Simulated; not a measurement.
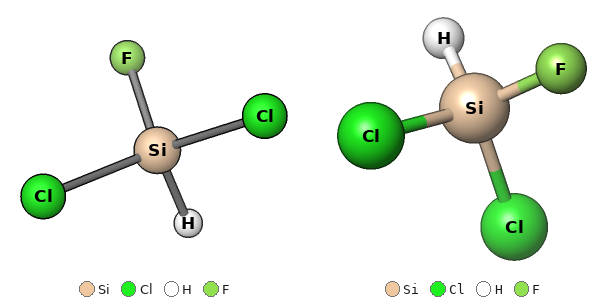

The picture comes from a calculation with the program.

The same structure drawn twice, from different directions.

What does the picture show?

It has 5 atoms: 2 chlorine, 1 fluorine, 1 hydrogen and 1 silicon (Cl2FHSi). This geometry has Cs symmetry. Coordination: 1 Si tetrahedral.

The PBE0-D4/def2-TZVP relaxation behind this (5 atoms in its input) took 7.5 s of wall time on 4 threads of Arm Neoverse V2. The host was shared with other jobs. The program was a development build.
